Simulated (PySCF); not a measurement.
**C6H9Cl: runs on many settings**

Aim: see how C6H9Cl (`C=C/C(=C\C)CCl`) answers to the choice of functional, basis, grid and SCF options.

The runs use PySCF 2.14.0, with density-fitted response routines of our own; the level of theory stands in each step. All values are computed, except where a source is named. Atoms count from 0, in the outputs and in this text.

## Step 1: Starting geometry

16 atoms, charge 0, multiplicity 1; geometry from: GFN2-xTB.

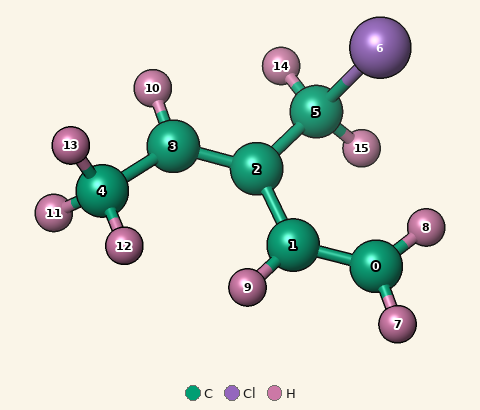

As it starts; carbon teal, chlorine purple, hydrogen pink, atoms numbered.

## Step 2: Shielding tensors: PBE0/pcSseg-1

What the job is given:

```
{"job": {"kind": "nmr", "xc": "PBE0", "basis": "pcSseg-1"}, "charge": 0, "multiplicity": 1}
C     -2.209547     0.029945    -0.861469
C     -0.918712    -0.271338    -0.770730
C     -0.035000     0.074903     0.333457
C      1.285769    -0.154856     0.332884
C      2.121170    -0.778603    -0.730788
C     -0.643386     0.749063     1.525110
Cl    -0.972928     2.478636     1.153676
H     -2.788342    -0.267393    -1.719244
H     -2.740507     0.591203    -0.113006
H     -0.462402    -0.824436    -1.579168
H      1.850767     0.139953     1.209636
H      2.555177    -1.707721    -0.358745
H      1.565436    -0.992033    -1.637542
H      2.947236    -0.111973    -0.978695
H      0.035069     0.747194     2.376754
H     -1.597397     0.306401     1.806458
```

With the program's defaults for keys left out, this is: GIAO PBE0/pcSseg-1 NMR shielding, non-relativistic, gas phase.

Launch:

```console
$ OMP_NUM_THREADS=1 python probes_run.py task.json out
```

One launch serves the whole session: the jobs run in the order shown.

Output:

```text
coarse grid: 13720 points
cycle   1  E = -693.6460155845  dE =  7.612e-01  |g| = 3.747e-01  |ddm| = 3.631e+00
cycle   2  E = -693.6509323555  dE = -4.917e-03  |g| = 3.703e-01  |ddm| = 8.099e-01
cycle   3  E = -693.6859121036  dE = -3.498e-02  |g| = 4.477e-02  |ddm| = 3.927e-01
cycle   4  E = -693.6862492095  dE = -3.371e-04  |g| = 2.542e-02  |ddm| = 6.511e-02
cycle   5  E = -693.6864094906  dE = -1.603e-04  |g| = 7.689e-03  |ddm| = 3.230e-02
cycle   6  E = -693.6864237821  dE = -1.429e-05  |g| = 2.566e-03  |ddm| = 9.761e-03
cycle   7  E = -693.6864252876  dE = -1.505e-06  |g| = 7.045e-04  |ddm| = 2.581e-03
final grid: 127344 points
cycle   8  E = -693.7284318864  dE = -4.374e-05  |g| = 8.387e-03  |ddm| = 3.593e-02
cycle   9  E = -693.7284293629  dE =  2.523e-06  |g| = 8.805e-03  |ddm| = 1.575e-02
cycle  10  E = -693.7284496261  dE = -2.026e-05  |g| = 1.212e-03  |ddm| = 8.977e-03
cycle  11  E = -693.7284499273  dE = -3.012e-07  |g| = 3.736e-04  |ddm| = 1.501e-03
cycle  12  E = -693.7284499598  dE = -3.254e-08  |g| = 1.023e-04  |ddm| = 3.496e-04
cycle  13  E = -693.7284499622  dE = -2.374e-09  |g| = 3.414e-05  |ddm| = 1.277e-04
cycle  14  E = -693.7284499625  dE = -2.929e-10  |g| = 7.548e-06  |ddm| = 3.813e-05
converged SCF energy = -693.7284499625

GIAO shielding tensors (ppm)
atom      isotropic    diamagn.    paramagn.     s11        s22        s33       span
  0 C       63.449     254.452    -191.003    -44.472     63.951    170.867    215.339
  1 C       51.154     253.217    -202.063    -67.597     54.021    167.038    234.635
  2 C       45.073     259.923    -214.851    -61.536     41.678    155.076    216.612
  3 C       46.599     255.563    -208.964    -50.296     47.201    142.893    193.189
  4 C      170.059     248.012     -77.953    151.086    175.484    183.606     32.520
  5 C      133.840     245.116    -111.276    112.244    135.707    153.569     41.325
  6 Cl     807.646    1146.807    -339.161    587.479    767.616   1067.843    480.364
  7 H       26.041      29.018      -2.977     24.100     24.919     29.104      5.004
  8 H       25.896      31.846      -5.950     22.760     24.605     30.323      7.563
  9 H       24.786      33.174      -8.388     21.713     22.887     29.758      8.045
 10 H       25.667      33.293      -7.626     22.668     23.585     30.747      8.079
 11 H       29.886      28.132       1.754     25.737     27.340     36.580     10.843
 12 H       29.403      31.092      -1.688     24.405     30.117     33.688      9.283
 13 H       29.853      28.120       1.733     25.695     27.634     36.231     10.536
 14 H       27.767      30.078      -2.311     22.653     26.935     33.712     11.059
 15 H       27.300      30.176      -2.876     23.867     25.936     32.098      8.231
```

Wall time 23 s (1 thread of Arm Neoverse V1, shared host); peak memory 0.72 GiB.

Shifts follow as δ = σ(reference) − σ, with reference shieldings (ppm) from runs at the same level and on the same kind of geometry: 1H TMS 31.72, 13C TMS 186.9, 35Cl HCl 950. The references are single molecules in the gas phase. Atoms listed in one row are averaged.

```tsv
atoms	environment	σ (ppm)	δ (ppm)	δ scaled to CDCl3
C2	fully substituted alkene carbon	45.1	141.9	136.5
C3	alkene CH	46.6	140.3	135.0
C1	alkene CH	51.2	135.8	130.6
C0	terminal =CH2 carbon	63.4	123.5	118.6
C5	allylic sp3 CH2 bonded to Cl	133.8	53.1	49.9
C4	allylic methyl carbon	170.1	16.9	14.5
H9	hydrogen on an alkene CH	24.79	6.93	6.64
H10	hydrogen on an alkene CH	25.67	6.05	5.81
H8	hydrogen on a terminal =CH2 carbon	25.90	5.82	5.59
H7	hydrogen on a terminal =CH2 carbon	26.04	5.68	5.46
H14, H15	hydrogen on an allylic sp3 CH2 bonded to Cl	27.53	4.18	4.05
H11, H12, H13	hydrogen on an allylic methyl carbon	29.71	2.00	1.99
Cl6	chlorine bonded to C	808	142	–
```

The scaled column applies a straight-line fit of computed shieldings to shifts measured in CDCl3, with any fitted terms for Cl, Br or S neighbours (root-mean-square error 0.16 ppm for H, 1.9 ppm for C).

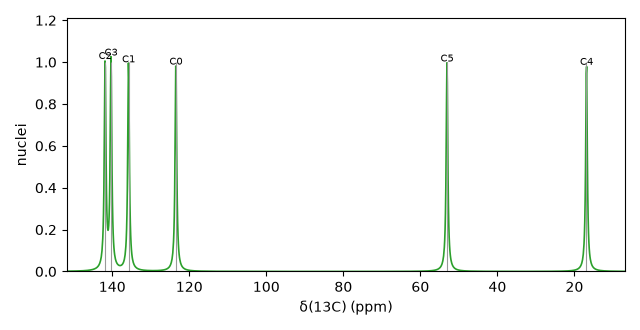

13C lines at the computed shifts, without couplings. Lines are broadened to a width of 0.50 ppm (Lorentzian).

The run also stored atomic charges by several schemes (e):

```tsv
atoms	Mulliken	IAO	Hirshfeld	ESP fit
C0	-0.11	-0.31	-0.10	-0.43
C1	-0.15	-0.14	-0.05	-0.08
C2	-0.25	-0.02	-0.02	0.06
C3	-0.14	-0.12	-0.03	0.00
C4	-0.19	-0.43	-0.11	-0.45
C5	-0.15	-0.24	-0.03	-0.54
Cl6	-0.15	-0.13	-0.08	-0.11
```

Mulliken charges:

C0 -0.11; C1 -0.15; C2 -0.25; C3 -0.14; C4 -0.19; C5 -0.15; Cl6 -0.15; H7 0.12; H8 0.12; H9 0.10; H10 0.09; H11 0.13; H12 0.12; H13 0.13; H14 0.16; H15 0.17

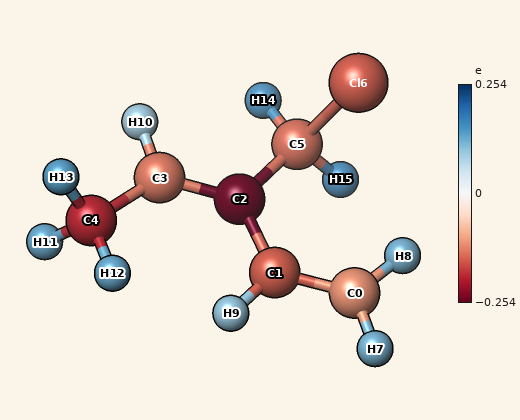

Mulliken charges, as colours on the atoms.

Mayer bond orders: C0–C1 1.94, C1–C2 1.10, C2–C3 1.78, C3–C4 1.10, C2–C5 1.05, C5–Cl6 0.99.

## Step 3: Excited states and response: PBE0/def2-SVPD

Settings changed since step 2:

```diff
@@ -1,2 +1,2 @@
-{"job": {"kind": "nmr", "xc": "PBE0", "basis": "pcSseg-1"}, "charge": 0, "multiplicity": 1}
+{"job": {"kind": "uv", "xc": "PBE0", "basis": "def2-SVPD", "nstates": 6, "ntriplets": 2}, "charge": 0, "multiplicity": 1}
 C     -2.209547     0.029945    -0.861469
```

Level: TDDFT PBE0/def2-SVPD, vertical, gas phase, core orbitals frozen in the response.

Output:

```text
coarse grid: 13720 points
cycle   1  E = -693.3653192154  dE =  6.952e-01  |g| = 3.548e-01  |ddm| = 8.578e+00
cycle   2  E = -693.3688446457  dE = -3.525e-03  |g| = 3.529e-01  |ddm| = 1.915e+00
cycle   3  E = -693.4024024596  dE = -3.356e-02  |g| = 4.272e-02  |ddm| = 8.987e-01
cycle   4  E = -693.4027262520  dE = -3.238e-04  |g| = 2.478e-02  |ddm| = 1.715e-01
cycle   5  E = -693.4028833371  dE = -1.571e-04  |g| = 7.995e-03  |ddm| = 7.206e-02
cycle   6  E = -693.4029001483  dE = -1.681e-05  |g| = 2.296e-03  |ddm| = 2.336e-02
cycle   7  E = -693.4029014440  dE = -1.296e-06  |g| = 5.313e-04  |ddm| = 5.600e-03
final grid: 127344 points
cycle   8  E = -693.4846011084  dE = -4.550e-05  |g| = 7.700e-03  |ddm| = 1.990e-01
cycle   9  E = -693.4845985183  dE =  2.590e-06  |g| = 8.312e-03  |ddm| = 4.433e-02
cycle  10  E = -693.4846173048  dE = -1.879e-05  |g| = 1.161e-03  |ddm| = 1.989e-02
cycle  11  E = -693.4846176407  dE = -3.359e-07  |g| = 2.976e-04  |ddm| = 3.060e-03
cycle  12  E = -693.4846176610  dE = -2.029e-08  |g| = 1.010e-04  |ddm| = 7.674e-04
cycle  13  E = -693.4846176634  dE = -2.431e-09  |g| = 3.446e-05  |ddm| = 3.201e-04
cycle  14  E = -693.4846176637  dE = -3.110e-10  |g| = 7.031e-06  |ddm| = 1.136e-04
converged SCF energy = -693.4846176637

Static polarisability (au): isotropic 91.636, principal 66.551 86.069 122.288

Singlet excitations
state   eV       nm        f      main configurations
  1   5.5064    225.2   0.49675   H->L 0.93
  2   5.9796    207.3   0.02372   H-1->L 0.77, H->L+1 0.16
  3   6.1172    202.7   0.04048   H->L+1 0.75, H-1->L 0.11
  4   6.2241    199.2   0.04644   H-2->L 0.85
  5   6.4658    191.8   0.00488   H->L+2 0.96
  6   6.8528    180.9   0.00165   H->L+3 0.88

Triplet excitations (Tamm-Dancoff, eV): 3.1152 4.8133
```

Wall time 35 s (1 thread of Arm Neoverse V1, shared host); peak memory 0.88 GiB.

Frontier orbitals and where they lie:

```tsv
orbital	eV	atoms
HOMO−3	-9.17	C1 25 %, C2 18 %, C0 16 %
HOMO−2	-8.38	Cl6 76 %, C5 12 %, H15 5 %
HOMO−1	-8.20	Cl6 67 %, C5 8 %, C2 7 %
HOMO	-6.77	C3 23 %, C0 23 %, C2 19 %
LUMO	-1.03	C3 25 %, C0 21 %, C2 15 %
LUMO+1	0.41	Cl6 40 %, C5 20 %, C1 9 %
LUMO+2	0.76	C4 19 %, C3 13 %, Cl6 9 %
```

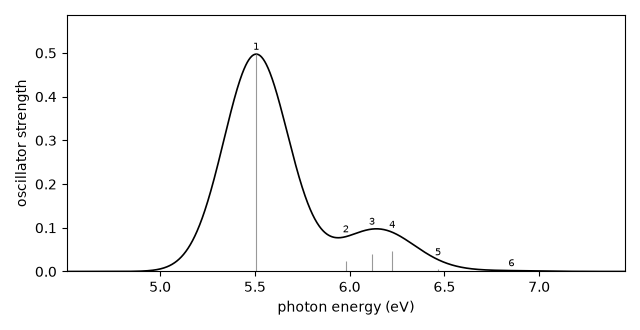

Absorption spectrum from the 6 singlet states computed; above the last one it falls off for lack of states. Lines are broadened to a width of 0.40 eV (Gaussian).

Ground-state properties from the same run:

```tsv
property	computed
dipole moment (D)	2.41
polarisability (Å³)	13.58
HOMO–LUMO gap (eV)	5.74
−ε(HOMO) (eV)	6.77
```

## Step 4: Nuclear shieldings: BLYP/6-311G**

Settings changed since step 3:

```diff
@@ -1,2 +1,2 @@
-{"job": {"kind": "uv", "xc": "PBE0", "basis": "def2-SVPD", "nstates": 6, "ntriplets": 2}, "charge": 0, "multiplicity": 1}
+{"job": {"kind": "nmr", "xc": "BLYP", "basis": "6-311G**", "pop": true}, "charge": 0, "multiplicity": 1}
 C     -2.209547     0.029945    -0.861469
```

Level: GIAO BLYP/6-311G** NMR shielding, non-relativistic, gas phase.

Output:

```text
coarse grid: 13720 points
cycle   1  E = -694.0596281848  dE =  5.324e-01  |g| = 6.009e-01  |ddm| = 3.272e+00
cycle   2  E = -693.9791156249  dE =  8.051e-02  |g| = 8.002e-01  |ddm| = 1.270e+00
cycle   3  E = -694.1557260230  dE = -1.766e-01  |g| = 7.417e-02  |ddm| = 8.172e-01
cycle   4  E = -694.1562035197  dE = -4.775e-04  |g| = 6.205e-02  |ddm| = 1.590e-01
cycle   5  E = -694.1569810363  dE = -7.775e-04  |g| = 2.976e-02  |ddm| = 7.294e-02
cycle   6  E = -694.1572204253  dE = -2.394e-04  |g| = 6.186e-03  |ddm| = 2.809e-02
cycle   7  E = -694.1572281505  dE = -7.725e-06  |g| = 2.991e-03  |ddm| = 7.477e-03
final grid: 127344 points
cycle   8  E = -694.1616255953  dE = -3.116e-05  |g| = 1.260e-02  |ddm| = 4.787e-02
cycle   9  E = -694.1614929527  dE =  1.326e-04  |g| = 2.536e-02  |ddm| = 2.586e-02
cycle  10  E = -694.1616550521  dE = -1.621e-04  |g| = 6.023e-03  |ddm| = 2.044e-02
cycle  11  E = -694.1616652176  dE = -1.017e-05  |g| = 1.029e-03  |ddm| = 5.658e-03
cycle  12  E = -694.1616654638  dE = -2.461e-07  |g| = 4.854e-04  |ddm| = 1.260e-03
cycle  13  E = -694.1616655251  dE = -6.134e-08  |g| = 1.106e-04  |ddm| = 5.265e-04
cycle  14  E = -694.1616655280  dE = -2.907e-09  |g| = 3.344e-05  |ddm| = 1.700e-04
cycle  15  E = -694.1616655283  dE = -2.588e-10  |g| = 7.001e-06  |ddm| = 3.240e-05
converged SCF energy = -694.1616655283

GIAO shielding tensors (ppm)
atom      isotropic    diamagn.    paramagn.     s11        s22        s33       span
  0 C       64.025     252.364    -188.339    -36.636     64.008    164.703    201.339
  1 C       49.044     252.745    -203.701    -63.509     50.818    159.825    223.334
  2 C       39.570     256.353    -216.783    -59.291     30.776    147.224    206.515
  3 C       44.533     252.829    -208.296    -44.782     44.115    134.266    179.048
  4 C      164.869     244.655     -79.786    144.923    169.696    179.987     35.064
  5 C      125.998     245.040    -119.041    103.096    127.897    147.002     43.906
  6 Cl     775.502    1145.819    -370.318    551.677    719.608   1055.220    503.542
  7 H       26.785      30.074      -3.289     24.940     25.944     29.470      4.530
  8 H       26.510      32.123      -5.613     23.470     25.385     30.675      7.205
  9 H       25.282      33.245      -7.963     22.600     22.976     30.269      7.669
 10 H       26.141      32.484      -6.343     23.315     23.872     31.237      7.923
 11 H       30.418      28.731       1.686     26.730     28.266     36.257      9.527
 12 H       29.932      31.113      -1.180     25.412     30.893     33.493      8.080
 13 H       30.413      28.756       1.657     26.709     28.587     35.944      9.235
 14 H       28.263      30.199      -1.937     23.401     27.520     33.867     10.466
 15 H       27.650      30.471      -2.820     24.601     26.468     31.882      7.280
```

Wall time 40 s (1 thread of Arm Neoverse V1, shared host); peak memory 0.68 GiB.

Key values: δ C2 142.7, C3 137.7, C1 133.2, C0 118.2, H9 6.96, H10 6.10 ppm.

## Step 5: Shielding tensors: B97-2/cc-pVDZ

Settings changed since step 4:

```diff
@@ -1,2 +1,2 @@
-{"job": {"kind": "nmr", "xc": "BLYP", "basis": "6-311G**", "pop": true}, "charge": 0, "multiplicity": 1}
+{"job": {"kind": "nmr", "xc": "B97-2", "basis": "cc-pVDZ", "pop": true, "scf": {"damp": 0.1}}, "charge": 0, "multiplicity": 1}
 C     -2.209547     0.029945    -0.861469
```

Method: GIAO B97-2/cc-pVDZ NMR shielding, non-relativistic, gas phase.

Output:

```text
damping 0.10 in the first 6 cycles
final grid: 127344 points
cycle   1  E = -694.1490450382  dE =  7.573e-01  |g| = 3.738e-01  |ddm| = 7.457e+00
cycle   2  E = -694.1659761944  dE = -1.693e-02  |g| = 3.006e-01  |ddm| = 1.464e+00
cycle   3  E = -694.1701137263  dE = -4.138e-03  |g| = 2.764e-01  |ddm| = 1.090e+00
cycle   4  E = -694.1687339466  dE =  1.380e-03  |g| = 2.844e-01  |ddm| = 9.966e-01
cycle   5  E = -694.1611373317  dE =  7.597e-03  |g| = 3.276e-01  |ddm| = 1.031e+00
cycle   6  E = -694.1181769601  dE =  4.296e-02  |g| = 5.047e-01  |ddm| = 1.352e+00
cycle   7  E = -693.9874820628  dE =  1.307e-01  |g| = 8.417e-01  |ddm| = 2.148e+00
cycle   8  E = -694.1885850933  dE = -2.011e-01  |g| = 9.042e-02  |ddm| = 1.384e+00
cycle   9  E = -694.1905311618  dE = -1.946e-03  |g| = 3.307e-02  |ddm| = 1.853e-01
cycle  10  E = -694.1907988025  dE = -2.676e-04  |g| = 1.124e-02  |ddm| = 5.616e-02
cycle  11  E = -694.1908303280  dE = -3.153e-05  |g| = 2.598e-03  |ddm| = 1.944e-02
cycle  12  E = -694.1908319884  dE = -1.660e-06  |g| = 8.409e-04  |ddm| = 4.589e-03
cycle  13  E = -694.1908321766  dE = -1.881e-07  |g| = 1.242e-04  |ddm| = 1.435e-03
cycle  14  E = -694.1908321812  dE = -4.595e-09  |g| = 3.859e-05  |ddm| = 3.105e-04
cycle  15  E = -694.1908321816  dE = -4.134e-10  |g| = 7.751e-06  |ddm| = 8.923e-05
converged SCF energy = -694.1908321816

GIAO shielding tensors (ppm)
atom      isotropic    diamagn.    paramagn.     s11        s22        s33       span
  0 C       83.882     254.802    -170.920    -13.296     82.466    182.476    195.772
  1 C       71.892     253.802    -181.909    -35.459     73.927    177.210    212.669
  2 C       64.290     252.226    -187.936    -30.686     59.406    164.148    194.834
  3 C       66.706     255.665    -188.959    -20.279     65.618    154.777    175.056
  4 C      181.808     247.585     -65.777    166.103    185.447    193.874     27.771
  5 C      146.028     247.815    -101.786    124.784    146.946    166.354     41.571
  6 Cl     841.540    1147.392    -305.852    650.801    798.194   1075.626    424.824
  7 H       26.429      29.353      -2.925     24.556     25.426     29.305      4.748
  8 H       26.163      33.300      -7.137     23.038     24.884     30.566      7.528
  9 H       25.051      34.458      -9.407     22.102     22.954     30.096      7.994
 10 H       25.948      33.424      -7.476     23.158     23.738     30.947      7.789
 11 H       30.173      28.360       1.814     26.345     27.727     36.449     10.104
 12 H       29.664      32.685      -3.021     24.832     30.432     33.729      8.898
 13 H       30.156      28.349       1.806     26.262     28.072     36.133      9.871
 14 H       28.063      30.943      -2.880     23.160     27.148     33.881     10.721
 15 H       27.509      31.327      -3.818     24.379     25.978     32.170      7.792
```

It took 24 s on 1 thread of Arm Neoverse V1, shared host; peak memory 0.69 GiB.

In short: δ C2 133.8, C3 131.4, C1 126.2, C0 114.2, H9 6.81, H10 5.91 ppm.

[end of part 1 of 2]
